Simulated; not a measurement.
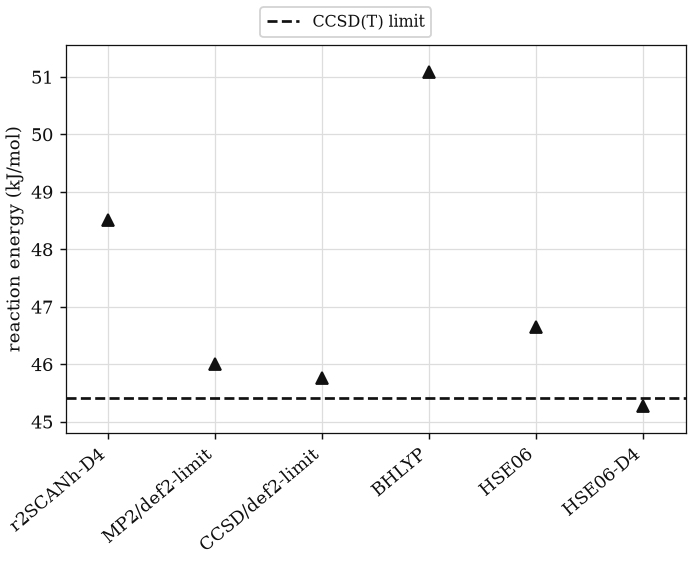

Electronic reaction energy of C₂H₆AlFO (C[CH2][Al]([OH])[F]) + NH₃ (N) → C₂H₇AlFN (C[CH2][Al]([NH2])[F]) + H₂O (O) (SMILES in brackets) at several levels (functionals in def2-TZVPP unless a basis is named), isolated molecules at PBE0-D4 triple-zeta geometries, minima by their frequencies, no zero-point or thermal terms. The line is frozen-core CCSD(T) at the basis limit (MP2 extrapolated from triple and quadruple zeta, plus CCSD(T) less MP2 in a smaller set). No dispersion term is added to BHLYP and HSE06.

### What range do the values span, the line included?

From 45.3 kJ/mol (HSE06-D4) to 51.1 kJ/mol (BHLYP).

### Give the values.

| level | kJ/mol | less CCSD(T) limit |
| --- | --- | --- |
| r2SCANh-D4 | 48.5 | 3.1 |
| MP2/def2-limit | 46.0 | 0.6 |
| CCSD/def2-limit | 45.8 | 0.3 |
| BHLYP | 51.1 | 5.7 |
| HSE06 | 46.6 | 1.2 |
| HSE06-D4 | 45.3 | −0.1 |
| CCSD(T) limit | 45.4 | 0.0 |

Known limits of this run: one conformer of each flexible molecule.
